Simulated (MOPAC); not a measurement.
# AM1 run of AlH2Br (SMILES [AlH2][Br])

Aim: the vertical ionisation energy of AlH2Br at AM1, from 2 runs. 

Program for the calculation: MOPAC 23.2.5.

9 further runs of the same task are left out: 1 that didn't finish, 8 set aside as unsound or not needed.

## 1. The system as given

The species is AlH2Br (4 atoms), meant as a singlet with charge 0. As SMILES, `[AlH2][Br]`. Geometry: optimised at AM1.

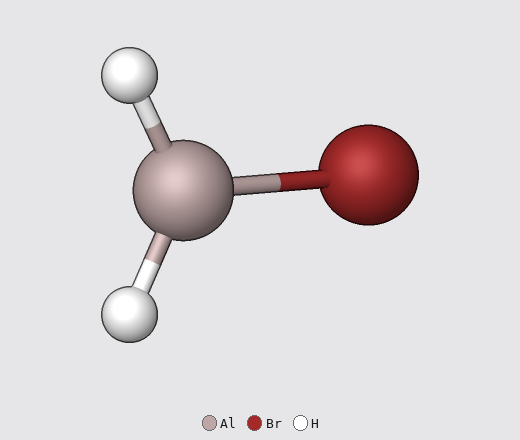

Viewed from a chosen angle; aluminium light grey, bromine red, hydrogen white.

## 2. Vibrational wavenumbers at AM1

Input file albrh2.mop:

```
AM1 FORCE THERMO THREADS=1 AUX(PRECISION=6)
AlBrH2

Al -0.158910 1 -0.067240 1 -0.125320 1
Br 1.660113 1 0.494524 1 1.086774 1
H -0.525644 1 -1.450128 1 -0.156257 1
H -0.850150 1 0.989017 1 -0.799360 1
```

Started as:

```console
$ mopac albrh2.mop
```

albrh2.out:

```text
MOPAC v23.2.5
AM1 CALCULATION RESULTS
[...]
           Empirical Formula: H2 Al Br  =     4 atoms
      MOLECULAR POINT GROUP   :   C2v
[...]
 DIPOLE           X         Y         Z       TOTAL
 POINT-CHG.    -1.468     0.000     0.000     1.468
 HYBRID        -0.022     0.000     0.000     0.022
 SUM           -1.490     0.000     0.000     1.490
          GRADIENT NORM =   0.00516
[...]
          ZERO POINT ENERGY       8.805 KCAL/MOL
[...]
 FREQUENCY           388.18         Al1 -- Br2         +48.1% (112.2%)    100.0%
[...]
 FREQUENCY           496.66         Al1 -- H 3         +48.0% ( 91.5%)      6.4%
[...]
 FREQUENCY           604.10         Al1 -- H 3         +49.0% ( 55.7%)      0.0%
[...]
 FREQUENCY           772.34         Al1 -- H 4         +49.2% ( 60.4%)      1.0%
[...]
 FREQUENCY          1938.79         Al1 -- H 4         +50.0% ( 70.4%)     98.5%
[...]
 FREQUENCY          1958.79         Al1 -- H 4         +49.8% ( 71.1%)     98.9%
[...]
   TEMP. (K)   PARTITION FUNCTION   H.O.F.    ENTHALPY  HEAT CAPACITY ENTROPY
                                   KCAL/MOL   CAL/MOLE    CAL/K/MOL  CAL/K/MOL
 298.00  VIB.     0.1408D+01                   497.2975     4.5000     2.3485
         ROT.     0.7940D+04                   888.2803     2.9808    20.8252
         INT.     0.1118D+05                  1385.5778     7.4808    23.1737
         TRA.     0.1099D+28                  1480.4672     4.9680    39.9700
         TOT.                      -25.195    2866.0450    12.4488    63.1437
 200.00  VIB.     0.1115D+01                   144.7074     2.5701     0.9394
         ROT.     0.4366D+04                   596.1613     2.9808    19.6366
[...]
           FORCE CONSTANT IN CARTESIAN COORDINATES (Millidynes/A)
    ATOM   CHEMICAL       X               Y               Z
   NUMBER   SYMBOL  FORCE CONSTANT  FORCE CONSTANT  FORCE CONSTANT
      1      Al        2.876800        3.548190        0.643442
      2      Br        1.897346        0.109103        0.034218
      3       H        0.651900        1.765853        0.097567
      4       H        0.651901        1.765852        0.097567
[...]
 * JOB ENDED NORMALLY *
[...]
```

Wall time 0.08 s (1 thread of Arm Neoverse N1, shared host).

## 3. The doublet cation: the energy at AM1

Input file job.mop:

```
AM1 DISP UHF CHARGE=1 1SCF THREADS=1 AUX(PRECISION=6)
AlBrH2, AM1

Al    -0.158910 1    -0.067240 1    -0.125320 1
Br     1.660113 1     0.494524 1     1.086774 1
H     -0.525644 1    -1.450128 1    -0.156257 1
H     -0.850150 1     0.989017 1    -0.799360 1
```

Started as:

```console
$ mopac job.mop
```

job.out (excerpt; [...] marks lines left out):

```text
MOPAC v23.2.5
AM1 CALCULATION RESULTS
[...]
           Empirical Formula: H2 Al Br  =     4 atoms
      MOLECULAR POINT GROUP   :   C2v
[...]
     SCF FIELD WAS ACHIEVED
[...]
                              SUM =        210.59261 KCAL/MOL = FINAL HEAT OF FORMATION
          TOTAL ENERGY            =       -421.52100 EV
          ELECTRONIC ENERGY       =       -649.99407 EV
          CORE-CORE REPULSION     =        228.47307 EV
          COSMO AREA              =        100.15 SQUARE ANGSTROMS
          COSMO VOLUME            =         87.23 CUBIC ANGSTROMS
          IONIZATION POTENTIAL    =         17.238314 EV
          ALPHA SOMO LUMO (EV)    =        -17.238 -7.239
          BETA  SOMO LUMO (EV)    =        -17.341 -9.721
          NO. OF ALPHA ELECTRONS  =          6
          NO. OF BETA  ELECTRONS  =          5
          MOLECULAR WEIGHT        =        108.9013         POINT GROUP:  C2v
[...]
                             CARTESIAN COORDINATES
   1   Al       -0.158910000    -0.067240000    -0.125320000
   2   Br        1.660113000     0.494524000     1.086774000
   3    H       -0.525644000    -1.450128000    -0.156257000
   4    H       -0.850150000     0.989017000    -0.799360000
           Empirical Formula: H2 Al Br  =     4 atoms
      MOLECULAR POINT GROUP   :   C2v
[...]
              NET ATOMIC CHARGES AND DIPOLE CONTRIBUTIONS
  ATOM NO.   TYPE          CHARGE      No. of ELECS.   s-Pop       p-Pop
    1         Al           0.564534        2.4355     1.10124     1.33423
    2         Br           0.400933        6.5991     1.96389     4.63518
    3          H           0.017123        0.9829     0.98288
    4          H           0.017410        0.9826     0.98259
 DIPOLE           X         Y         Z       TOTAL
 POINT-CHG.    -2.949    -0.909    -1.965     3.658
 HYBRID         0.440     0.135     0.294     0.546
 SUM           -2.508    -0.774    -1.671     3.112
[...]
                    (S**2)  =    0.755912
[...]
 * JOB ENDED NORMALLY *
[...]
```

It took 0.04 s on 1 thread of Arm Neoverse N1, shared host.

## 4. Summary of results

At AM1:

```
                                          quantity           value
                     run 2, AM1: heat of formation  -25.2 kcal/mol
            run 2, AM1: lowest harmonic wavenumber        388 cm⁻¹
           run 2, AM1: highest harmonic wavenumber       1959 cm⁻¹
                     run 2, AM1: zero-point energy     36.8 kJ/mol
                      doublet cation: total energy    -15.49061 Eh
        doublet cation: HOMO energy (over α and β)       -17.24 eV
        doublet cation: LUMO energy (over α and β)        -9.72 eV
                 doublet cation: heat of formation  210.6 kcal/mol
                              doublet cation: ⟨S²⟩           0.756
vertical ionisation energy (to the doublet cation)       10.225 eV
```

**Reading.** The vertical ionisation energy comes to 10.22 eV (987 kJ/mol). All 6 modes (run 2, AM1) are real, so the shape is a minimum at this level.
